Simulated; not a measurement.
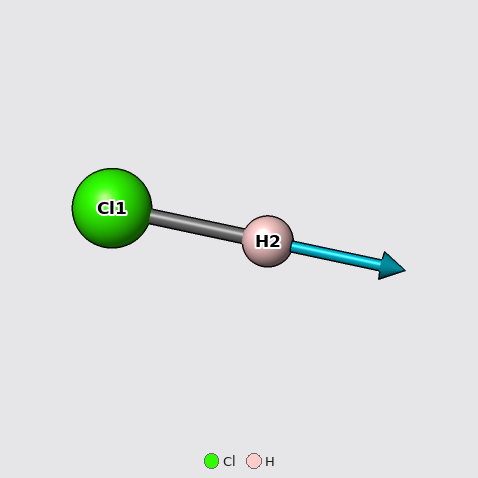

The arrows show one normal mode. Harmonic vibrations computed with RKS PBE0-D4/def2-TZVP at a stationary point of the same level.

Question: Describe the motion.

Answer: Mostly Cl–H stretching.

Question: At what wavenumber does it lie?

Answer: 2997 cm⁻¹; it is mode 1 of 1 counted from the lowest.

Timing: the PBE0-D4/def2-TZVP vibrational analysis behind this (2 atoms in its input) needed 2.7 s on 2 threads of Arm Neoverse N1. The host was shared, so the time is rough. The program was a development build.
